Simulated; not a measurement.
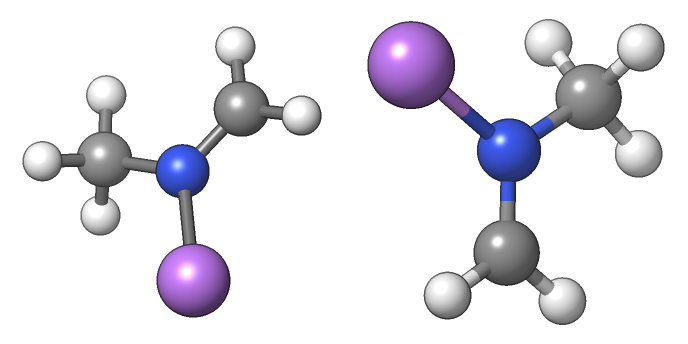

The picture comes from a calculation with the program.

Both panels show the same species. Colours: lithium purple, nitrogen blue, carbon grey, hydrogen white.

Charge +1, singlet.

### Count the atoms of each element.

C₂H₅LiN⁺, 9 atoms: 2 carbon, 5 hydrogen, 1 lithium and 1 nitrogen.

### How many bonds of each kind are drawn?

5 C–H, 2 C–N, 1 Li–N. Sticks follow a distance rule.

Cost: the run behind this (9 atoms in its input) took 33 s (wall time) on 2 threads of Arm Neoverse V1. The host was shared, so the time is rough. The program was a development build.
